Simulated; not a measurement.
## YbZn: single-point calculation

- system: YbZn (2 atoms in the cell)
- method: DFT PBE, scalar-relativistic, plane waves, PAW, no spin polarisation

The structure was built on a prototype by a generator; it need not be a known phase. Figures and captions count atoms from 1; the log counts them from 0 in places.

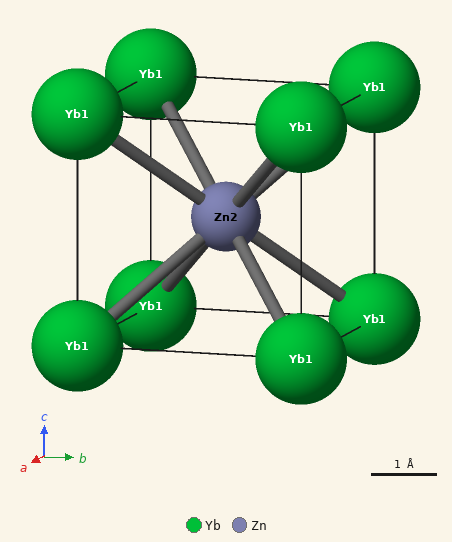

The input geometry (ball-and-stick view of the cell of the calculation, seen slightly off an axis; atoms are numbered from 1 in the order of the input). An atom can appear more than once, as a periodic image. Near neighbours in the periodic cell (some may lie outside the picture): Yb has 8 Zn at 3.14 Å; Zn has 8 Yb at 3.14 Å.

**Summary**

```tsv
quantity	value
outcome	converged
space group (tolerance 0.01 Å)	Pm-3m (221)
electrons treated	36
free energy	−17114.7074 eV
Fermi energy	11.307 eV
gap on the k-point mesh	none (metallic)
pressure	−1.48 GPa
largest force (length of the vector)	under 0.001 eV/Å
hardware	4 threads of AMD EPYC (Zen 5), 16 GiB of memory available, shared host
peak memory	0.41 GiB
```

**Input**
```yaml
crystal:
  lattice:
    - [3.6289993118, 0.0, 0.0]
    - [0.0, 3.6289993118, 0.0]
    - [0.0, 0.0, 3.6289993118]
  atoms:
    - { symbol: Yb, position: [0.0, 0.0, 0.0] }
    - { symbol: Zn, position: [0.5, 0.5, 0.5] }
basis:
  ecutwfc: 420
kpoints:
  mp_grid: { grid: [6, 6, 6] }
hamiltonian:
  xc: pbe
scf:
  occupations: { method: gaussian, width: 0.1 }
output:
  forces: true
  stress: true
  eigenvalues: true
```

Launched with:
```bash
dft run input.yaml --threads 4 --pin off --max-ram 10240MiB --backend cpu --events-out ev --progress --plain --runs-dir out
```

**What the program printed**
```
Engine: dft, x86_64-unknown-linux-gnu
Pseudopotentials: kind: paw
Pseudopotential: Yb, paw, valence charge 24, recommended cutoff 420 eV (normal), Yb.paw
Pseudopotential: Zn, paw, valence charge 12, recommended cutoff 420 eV (normal), Zn.paw
Functional definition: PBE
  parameter kappa = 0.804
  parameter beta = 0.06672455060314922
  exchange = pbe_x(kappa = kappa, mu = beta*pi^2/3)
  correlation = pbe_c(beta = beta)
Crystal: 2 atoms, lattice volume = 47.793 Å³
Basis set: ecut = 420 eV, 925 PW (Γ), exchange–correlation on 50×50×50 points (8 copies of the dense FFT grid, shifted against one another)
Bands: 22, of which v1, the nominal top of the filled ones, is band 18 counted from 1 (17 counted from 0)
Symmetry: 48 space group operations
Space group: Pm-3m (ITA 221), of the structure as read, at distance tolerance 3.6e-5 Å
k-points: 20 of 216
Non-local potential: Yb, projectors of the file, l = 0: 3, l = 1: 2, l = 2: 2, l = 3: 3
Non-local potential: Zn, projectors of the file, l = 0: 2, l = 1: 2, l = 2: 3, l = 3: 1
PAW form: soft (Blöchl's): semilocal exchange-correlation on the pseudo side does not see the compensation charge
PAW one-centre angular grid: Yb, 590 points (default); XC on 64 Gauss nodes
PAW one-centre angular grid: Zn, 590 points (default); XC on 64 Gauss nodes
Initial density: superposition of atomic densities (neutral atoms: chi_scale 0, normalization atom), corrected by the library's trained network
Initial wavefunctions: pseudopotential atomic-orbital guess
Functional: x = pbe(κ = 0.804, μ = 0.2195149727645171), c = pbe(β = 0.06672455060314922)
SCF iter   1: F=—  HF=-17114.724742 eV  |F-HF|=—  |Δ(HF+E_count)|=         —  Δρ=1.71e-2  dr2=1.36e-1  ethr=1.77e-3  ⟨swp⟩=6.0  Hψ=2008  notcnv=0
preconditioner: auto → Resta (q_TF=auto, 2.602 Å⁻¹)  ε∞=12.0  [insulator: Δε(μ)=0.233 eV  Ē_g=9.437 eV  σ=0.100 eV  W_gap=0.86  n_scr=18 (ndim 8)  ℏωp=31.3 eV  f_vac=0.000  D(μ)=0.84/eV (n_scr^D=6)  ε∞_Penn≈12.0]
SCF iter   2: F=—  HF=-17114.710446 eV  |F-HF|=—  |Δ(HF+E_count)|=   1.43e-2  Δρ=5.16e-3  dr2=1.47e-2  ethr=3.79e-4  ⟨swp⟩=1.9  Hψ=810  notcnv=0  defer=1
SCF iter   3: F=—  HF=-17114.707938 eV  |F-HF|=—  |Δ(HF+E_count)|=   2.51e-3  Δρ=1.86e-3  dr2=2.62e-3  ethr=4.09e-5  ⟨swp⟩=1.4  Hψ=512  notcnv=0  defer=1
SCF iter   4: F=—  HF=-17114.707381 eV  |F-HF|=—  |Δ(HF+E_count)|=   5.57e-4  Δρ=4.52e-4  dr2=4.49e-5  ethr=7.27e-6  ⟨swp⟩=2.1  Hψ=648  notcnv=0  defer=2
SCF iter   5: F=—  HF=-17114.707483 eV  |F-HF|=—  |Δ(HF+E_count)|=   1.03e-4  Δρ=3.22e-4  dr2=3.47e-5  ethr=1.25e-7  ⟨swp⟩=2.8  Hψ=903  notcnv=0  defer=1
SCF iter   6: F=—  HF=-17114.707447 eV  |F-HF|=—  |Δ(HF+E_count)|=   3.67e-5  Δρ=1.12e-4  dr2=3.52e-6  ethr=9.64e-8  ⟨swp⟩=3.1  Hψ=692  notcnv=0  defer=2
SCF iter   7: F=—  HF=-17114.707446 eV  |F-HF|=—  |Δ(HF+E_count)|=   4.71e-7  Δρ=4.16e-5  dr2=4.85e-7  ethr=9.78e-9  ⟨swp⟩=2.5  Hψ=829  notcnv=0  defer=2
SCF iter   8: F=—  HF=-17114.707446 eV  |F-HF|=—  |Δ(HF+E_count)|=   4.22e-7  Δρ=1.10e-5  dr2=5.50e-8  ethr=2.78e-10  ⟨swp⟩=8.1  Hψ=2476  notcnv=0
SCF iter   9: F=-17114.707446 eV  HF=-17114.707446 eV  |F-HF|=2.42e-9  |Δ(HF+E_count)|=   4.77e-8  Δρ=2.86e-6  dr2=4.91e-9  ethr=1.53e-10  ⟨swp⟩=5.2  Hψ=1886  notcnv=0
SCF 1 converged in 9 iterations: F = -17114.707446 eV  dr2 = 4.91e-9
  greatest PAW one-centre occupation: 0.997 electrons in one spin orbital (limit 2), on the Yb atom at site 0 (counted from 0), in its partial waves of l = 0
SCF converged after 9 iterations
Free energy (F): -17114.707446 eV
Harris-Foulkes:  -17114.707446 eV  (|F-HF|=2.42e-9)
Internal energy: -17114.700847 eV  (E = F + TS)
E sigma→0 (E₀):  -17114.704146 eV
Entropy (-TS):   -0.006599 eV (-3.299 meV/atom)
Fermi energy:    11.306904 eV
--- Per-component energies (eV) ---
  E_band       = 75.727258
  E_kinetic    = 486.913827
  E_local      = -7580.232735  (includes V_loc(G=0)·N_el)
  E_nonlocal   = 1154.798890
  E_hartree    = 3269.920855
  E_xc         = -301.888163
  E_vxc        = -256.972184  (∫ρ·V_xc dr)
  E_paw        = -9174.828108  (= ΣΔE_a)
  E_vpaw       = -268.616577  (= ΣTr[D̂ρ^β])
  E_aug_tail   = -0.000345  (compensation charges beyond the density's cutoff)
  E_ewald      = -4969.385068
  E_smearing   = -0.006599  (= −TS)
  E_closure    = -0.000000  (closes the sum)
  Σ components = -17114.707446   (vs F -17114.707446, Δ=0.00e0)
--- Forces (eV/Å), atoms counted from 1 ---
  atom   1  Yb    -0.00000000     0.00000000    -0.00000000
  atom   2  Zn     0.00000000    -0.00000000     0.00000000
  max |Σ_I F_I| component: 3.16e-29 eV/Å
--- Stress (GPa, compression-positive) ---
       -1.481668      -0.000000       0.000000
       -0.000000      -1.481668       0.000000
        0.000000       0.000000      -1.481668
  P = ⅓ Tr σ = -1.4817 GPa (-14.817 kbar)
--- Band table (eV; the first three rows and the last of 20) ---
  k-point 0: bands = ["-40.1438", "-12.3979", "-12.3979", "-12.3979", "4.2384", "4.2498", "4.2498", "4.4172", "4.4172", "4.4172", "10.9400", "10.9400", "10.9400", "10.9430", "10.9430", "10.9430", "10.9736", "12.3950", "12.3950", "16.0692", "16.0692", "16.0692"]
  k-point 1: bands = ["-40.1419", "-12.4588", "-12.3928", "-12.3928", "4.2606", "4.2855", "4.4084", "4.4084", "4.4204", "4.6396", "10.8990", "10.9321", "10.9468", "10.9468", "10.9570", "10.9570", "10.9719", "11.8161", "12.5300", "15.0786", "15.0786", "15.4943"]
  k-point 2: bands = ["-40.1381", "-12.5779", "-12.3825", "-12.3825", "4.2823", "4.3554", "4.3911", "4.3911", "4.4267", "5.7720", "9.7253", "10.9135", "10.9561", "10.9561", "10.9587", "10.9685", "10.9959", "10.9959", "12.8352", "14.0887", "14.0887", "16.6564"]
  k-point 19: bands = ["-40.1216", "-12.5729", "-12.5729", "-12.5729", "4.3224", "4.3224", "4.3224", "4.5299", "4.5299", "10.1301", "10.1301", "10.1301", "10.1340", "10.9486", "10.9486", "10.9486", "10.9985", "10.9985", "10.9985", "11.6293", "16.4371", "16.4371"]
```

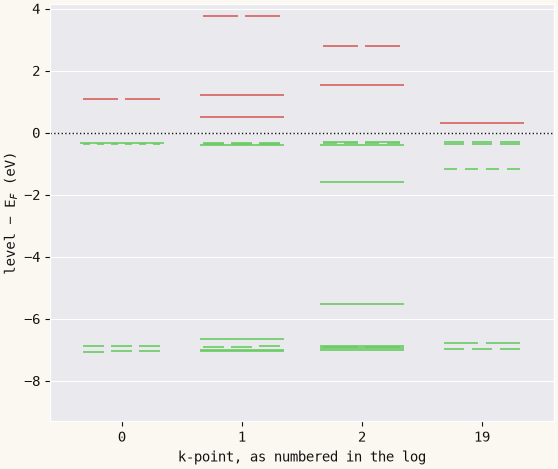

Kohn–Sham levels near the Fermi level (dotted) at the few k-points that the log prints; levels within 0.02 eV of each other stand side by side. The system is metallic on the full mesh.

Cost: the PBE single point behind this (2 atoms in its input) took 0.3 s of wall time on 4 threads of AMD EPYC 9R45 (Zen 5). The machine was shared, so the time is rough. The program was a development build.
